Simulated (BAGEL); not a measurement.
**A workflow on Ge2H6 (digermane)**

We compute the energy (HF/cc-pVDZ), then the energy (NEVPT2(2,2)/cc-pVDZ), then a single-point energy (CASPT2(2,2)/cc-pVDZ) of Ge2H6 (digermane). 

The calculation is run with BAGEL 1.2.2.

1 further run of the same task is left out (set aside as unsound or not needed).

### 1 Starting point

Ge2H6: 8 atoms, total charge 0, spin state singlet. SMILES: `[GeH3][GeH3]`. The Ge2–H8 distance was set to 3.536 Å, away from the relaxed value. At this shape a bond of the SMILES string is far longer than usual.

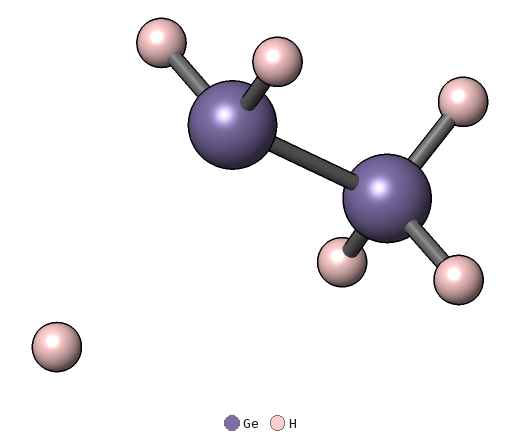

The structure, seen from a chosen angle (germanium purple, hydrogen pink).

### 2 A single-point energy at HF/cc-pVDZ (density fitting with svp-jkfit) (run 1)

File job.json:

```json
{ "bagel" : [

{
  "title" : "molecule",
  "basis" : "cc-pvdz.json",
  "df_basis" : "svp-jkfit",
  "angstrom" : "true",
  "geometry" : [
    { "atom" : "Ge", "xyz" : [    0.148037,    1.992445,   -1.773917 ] },
    { "atom" : "Ge", "xyz" : [    1.286337,    1.428625,    0.285983 ] },
    { "atom" : "H", "xyz" : [    0.356657,    0.885305,   -2.819797 ] },
    { "atom" : "H", "xyz" : [   -1.360283,    2.152855,   -1.524057 ] },
    { "atom" : "H", "xyz" : [    0.693977,    3.312505,   -2.341857 ] },
    { "atom" : "H", "xyz" : [    1.084617,    2.539635,    1.329123 ] },
    { "atom" : "H", "xyz" : [    2.793497,    1.260075,    0.034523 ] },
    { "atom" : "H", "xyz" : [    0.017470,   -1.597700,    1.602230 ] }
  ]
},
{
  "title" : "hf"
},
{
  "title" : "print",
  "file" : "orbitals.molden",
  "orbitals" : "true"
}

]}
```

The basis set cc-pVDZ is read from a file made from the Basis Set Exchange's data (not shown).

Command:

```
$ BAGEL_NUM_THREADS=1 BAGEL job.json > job.out
```

Log:

```text
* using 1 threads per process

  ===============================================================
  ===============================================================

  *** Geometry ***

  { "atom" : "Ge", "xyz" : [      0.279749,      3.765175,     -3.352217 ] },
  { "atom" : "Ge", "xyz" : [      2.430825,      2.699710,      0.540430 ] },
  { "atom" : "H", "xyz" : [      0.673984,      1.672984,     -5.328644 ] },
  { "atom" : "H", "xyz" : [     -2.570562,      4.068306,     -2.880050 ] },
  { "atom" : "H", "xyz" : [      1.311426,      6.259727,     -4.425468 ] },
  { "atom" : "H", "xyz" : [      2.049629,      4.799215,      2.511678 ] },
  { "atom" : "H", "xyz" : [      5.278944,      2.381197,      0.065239 ] },
  { "atom" : "H", "xyz" : [      0.033014,     -3.019215,      3.027776 ] },

  Number of auxiliary basis functions:      640

  Since a DF basis is specified, we compute 2- and 3-index integrals:
    o Being stored without compression. Storage requirement is 0.036 GB

  Number of basis functions:       84
  Number of electrons      :       70

    * METHOD: MOLECULE                             0.49

  *** RHF ***

  === Nuclear Repulsion ===
   315.1490822440

      * DIIS with orbital gradients will be used.

  === RHF iteration (cc-pvdz.json) ===
      0      -4153.84812920          0.00852287           0.12
      1      -4153.90886073          0.00620863           0.11
      2      -4153.94880342          0.00127915           0.12
      3      -4153.95066784          0.00018525           0.11
      4      -4153.95070343          0.00005293           0.11
      5      -4153.95070838          0.00001385           0.11
      6      -4153.95070876          0.00000389           0.11
      7      -4153.95070879          0.00000142           0.11
      8      -4153.95070880          0.00000024           0.11
      9      -4153.95070880          0.00000007           0.12
     10      -4153.95070880          0.00000002           0.11
     11      -4153.95070880          0.00000001           0.13
    * SCF iteration converged.

    * Permanent dipole moment:
           (   -0.456095,    -1.471635,     0.852297) a.u.

    * METHOD: HF                                   1.61

    * METHOD: PRINT                                0.01

  ===============================================================
```

Run time: 2.5 s. Hardware: 1 thread of Intel Xeon 6975P-C (Granite Rapids), shared host; peak memory 0.17 GiB.

### 3 The energy at NEVPT2(2,2)/cc-pVDZ (density fitting with svp-jkfit) (run 2)

File calc.json:

```json
{ "bagel": [

{
  "title": "molecule",
  "basis": "cc-pvdz.json",
  "df_basis": "svp-jkfit",
  "angstrom": true,
  "geometry": [
    { "atom": "Ge", "xyz": [    0.148037,    1.992445,   -1.773917 ] },
    { "atom": "Ge", "xyz": [    1.286337,    1.428625,    0.285983 ] },
    { "atom": "H", "xyz": [    0.356657,    0.885305,   -2.819797 ] },
    { "atom": "H", "xyz": [   -1.360283,    2.152855,   -1.524057 ] },
    { "atom": "H", "xyz": [    0.693977,    3.312505,   -2.341857 ] },
    { "atom": "H", "xyz": [    1.084617,    2.539635,    1.329123 ] },
    { "atom": "H", "xyz": [    2.793497,    1.260075,    0.034523 ] },
    { "atom": "H", "xyz": [    0.017470,   -1.597700,    1.602230 ] }
  ]
},
{
  "title": "hf",
  "charge": 0
},
{
  "title": "casscf",
  "nstate": 1,
  "nact": 2,
  "nclosed": 34,
  "charge": 0,
  "active": [35, 36],
  "maxiter": 200,
  "natocc": true
},
{
  "title": "nevpt2",
  "nstate": 1,
  "nact": 2,
  "nclosed": 34,
  "charge": 0,
  "active": [35, 36],
  "maxiter": 200,
  "natocc": true,
  "ncore": 18
},
{
  "title": "print",
  "file": "orbitals.molden",
  "orbitals": true
}

]}
```

The basis set cc-pVDZ is read from a file made from the Basis Set Exchange's data (not shown).

Command:

```
$ BAGEL_NUM_THREADS=1 BAGEL calc.json > calc.out
```

Log:

```text
* using 1 threads per process

  ===============================================================
  ===============================================================

  *** Geometry ***

  { "atom" : "Ge", "xyz" : [      0.279749,      3.765175,     -3.352217 ] },
  { "atom" : "Ge", "xyz" : [      2.430825,      2.699710,      0.540430 ] },
  { "atom" : "H", "xyz" : [      0.673984,      1.672984,     -5.328644 ] },
  { "atom" : "H", "xyz" : [     -2.570562,      4.068306,     -2.880050 ] },
  { "atom" : "H", "xyz" : [      1.311426,      6.259727,     -4.425468 ] },
  { "atom" : "H", "xyz" : [      2.049629,      4.799215,      2.511678 ] },
  { "atom" : "H", "xyz" : [      5.278944,      2.381197,      0.065239 ] },
  { "atom" : "H", "xyz" : [      0.033014,     -3.019215,      3.027776 ] },

  Number of auxiliary basis functions:      640

  Since a DF basis is specified, we compute 2- and 3-index integrals:
    o Being stored without compression. Storage requirement is 0.036 GB

  Number of basis functions:       84
  Number of electrons      :       70

    * METHOD: MOLECULE                             0.34

  *** RHF ***

  === Nuclear Repulsion ===
   315.1490822440

      * DIIS with orbital gradients will be used.

  === RHF iteration (cc-pvdz.json) ===
      0      -4153.84812920          0.00852287           0.13
      1      -4153.90886073          0.00620863           0.12
      2      -4153.94880342          0.00127915           0.11
      3      -4153.95066784          0.00018525           0.13
      4      -4153.95070343          0.00005293           0.11
      5      -4153.95070838          0.00001385           0.12
      6      -4153.95070876          0.00000389           0.11
      7      -4153.95070879          0.00000142           0.11
      8      -4153.95070880          0.00000024           0.11
      9      -4153.95070880          0.00000007           0.12
     10      -4153.95070880          0.00000002           0.11
     11      -4153.95070880          0.00000001           0.12
    * SCF iteration converged.

    * Permanent dipole moment:
           (   -0.456095,    -1.471635,     0.852297) a.u.

    * METHOD: HF                                   1.62

  ---------------------------
      CASSCF calculation
  ---------------------------

    ==== Active orbitals : =====
         Orbital 35
         Orbital 36
    ============================

    * nstate   :      1
    * nclosed  :     34
    * nact     :      2
    * nvirt    :     48
  === CASSCF iteration (cc-pvdz.json) ===

    * Using the second-order algorithm

      0  0     -4154.02227748     5.43e-03      0.03

      1  0     -4154.04643485     5.10e-04      0.59

      2  0     -4154.04663939     1.28e-04      0.55

      3  0     -4154.04664954     3.45e-05      0.58

      4  0     -4154.04665026     9.22e-06      0.53

      5  0     -4154.04665031     2.46e-06      0.55

      6  0     -4154.04665032     6.58e-07      0.54

      7  0     -4154.04665032     1.76e-07      0.53

      8  0     -4154.04665032     4.70e-08      0.46

      9  0     -4154.04665032     1.25e-08      0.49

     10  0     -4154.04665032     3.35e-09      0.44

    * Second-order optimization converged. *

     guess   0:   closed 1.                   open ..

  === FCI iteration ===

      0  0     -4153.93370577     8.23e-02      0.00
      1  0     -4154.04354858     1.56e-02      0.00
      2  0 *   -4154.04665032     8.59e-16      0.00

     * ci vector, state   0, <S^2> = 0.0000
       2.     0.8217030217
       .2    -0.5699159097

    * METHOD: CASSCF                               5.59

    * freezing 18 orbitals

  === DF-NEVPT2 calculation ===

    * 3-index integral transformation done
    * assembly done

      NEVPT2 correlation energy:   -0.2265419863      0.14

          (+0)     -0.1979452861
          (+0)'    -0.0040455168
          (+1)     -0.0061229658
          (+1)'    -0.0000000000
          (+2)     -0.0000721089
          (-1)     -0.0180485815
          (-1)'     0.0000000000
          (-2)     -0.0003075271

      NEVPT2 total energy:       -4154.2731923042

    * METHOD: NEVPT2                               0.34

    * METHOD: PRINT                                0.01

  ===============================================================
```

It took 8.4 s on 1 thread of Intel Xeon 6975P-C (Granite Rapids), shared host; peak memory 0.17 GiB.

### 4 A single-point energy at CASPT2(2,2)/cc-pVDZ (density fitting with svp-jkfit) (run 3)

File caspt2.json:

```json
{ "bagel" : [

{
  "title" : "molecule",
  "basis" : "cc-pvdz.json",
  "df_basis" : "svp-jkfit",
  "angstrom" : true,
  "geometry" : [
    { "atom" : "Ge", "xyz" : [    0.148037,    1.992445,   -1.773917 ] },
    { "atom" : "Ge", "xyz" : [    1.286337,    1.428625,    0.285983 ] },
    { "atom" : "H", "xyz" : [    0.356657,    0.885305,   -2.819797 ] },
    { "atom" : "H", "xyz" : [   -1.360283,    2.152855,   -1.524057 ] },
    { "atom" : "H", "xyz" : [    0.693977,    3.312505,   -2.341857 ] },
    { "atom" : "H", "xyz" : [    1.084617,    2.539635,    1.329123 ] },
    { "atom" : "H", "xyz" : [    2.793497,    1.260075,    0.034523 ] },
    { "atom" : "H", "xyz" : [    0.017470,   -1.597700,    1.602230 ] }
  ]
},
{ "title" : "hf" },
{ "title" : "casscf", "nstate" : 1, "nact" : 2, "nclosed" : 34, "active" : [35, 36], "maxiter" : 200, "natocc" : true },
{ "title" : "print", "file" : "orbitals.molden", "orbitals" : true },
{ "title" : "smith", "method" : "caspt2", "ms" : true, "xms" : true, "sssr" : true, "shift" : 0.2, "shift_imag" : true, "ncore" : 18 }

]}
```

The basis set cc-pVDZ is read from a file made from the Basis Set Exchange's data (not shown).

Command:

```
$ BAGEL_NUM_THREADS=1 BAGEL caspt2.json > caspt2.out
```

Log:

```text
* using 1 threads per process

  ===============================================================
  ===============================================================

  *** Geometry ***

  { "atom" : "Ge", "xyz" : [      0.279749,      3.765175,     -3.352217 ] },
  { "atom" : "Ge", "xyz" : [      2.430825,      2.699710,      0.540430 ] },
  { "atom" : "H", "xyz" : [      0.673984,      1.672984,     -5.328644 ] },
[... 4 lines of this table left out ...]
  { "atom" : "H", "xyz" : [      0.033014,     -3.019215,      3.027776 ] },

  Number of auxiliary basis functions:      640

  Since a DF basis is specified, we compute 2- and 3-index integrals:
    o Being stored without compression. Storage requirement is 0.036 GB

  Number of basis functions:       84
  Number of electrons      :       70

    * METHOD: MOLECULE                             0.53

  *** RHF ***

  === Nuclear Repulsion ===
   315.1490822440

      * DIIS with orbital gradients will be used.

[... 6 lines left out ...]
    * SCF iteration converged.
[... 1 line left out ...]
    * Permanent dipole moment:
[... 27 lines left out ...]
    * Second-order optimization converged. *
[... 9 lines left out ...]
     * ci vector, state   0, <S^2> = 0.0000
[... 16 lines left out ...]
    * Zeroth order energy : state  0       -0.3666996875

    * CASPT2 iteration is performed using orthogonal basis

      -------------------------------------------  CASPT2 iteration  ---------------------------------------------------
       #      aibj      arbs      arbi      airj      risj      airs      arst      rist         Etot      error   time
      ------------------------------------------------------------------------------------------------------------------

       0  -0.19646  -0.00040  -0.01963  -0.00678  -0.00012  -0.00402  -0.00000  -0.00000   -0.2274018  0.0003107   0.09
       1  -0.19647  -0.00040  -0.01964  -0.00679  -0.00013  -0.00406  -0.00000  -0.00000   -0.2274788  0.0000385   0.07
       2  -0.19647  -0.00040  -0.01964  -0.00679  -0.00013  -0.00406  -0.00000  -0.00000   -0.2274800  0.0000041   0.08
       3  -0.19647  -0.00040  -0.01964  -0.00679  -0.00013  -0.00406  -0.00000  -0.00000   -0.2274800  0.0000006   0.08

      ------------------------------------------------------------------------------------------------------------------

    * CASPT2 energy : state  0    -4154.2763380648
        w/o shift correction      -4154.2741303092
        reference weight              0.9075452154

    * METHOD: SMITH                                0.61

  ===============================================================
```

It took 8.7 s on 1 thread of Intel Xeon 6975P-C (Granite Rapids), shared host; peak memory 0.2 GiB.

### 5 Summary of results

| quantity | value |
| --- | --- |
| run 1, HF/cc-pVDZ: total energy | -4153.95071 Eh |
| run 1, HF/cc-pVDZ: dipole moment | 4.48 D |
| run 1, HF/cc-pVDZ: HOMO energy | -7.45 eV |
| run 1, HF/cc-pVDZ: LUMO energy | -1.42 eV |
| run 1, HF/cc-pVDZ: HOMO–LUMO gap | 6.03 eV |
| run 2, NEVPT2(2,2)/cc-pVDZ: total energy | -4154.27319 Eh |
| run 3, CASPT2(2,2)/cc-pVDZ: total energy | -4154.27634 Eh |

**Reading.** One bond (run 1, HF/cc-pVDZ) is far stretched, which a spin-restricted single reference describes badly; a broken-symmetry solution may lie lower.
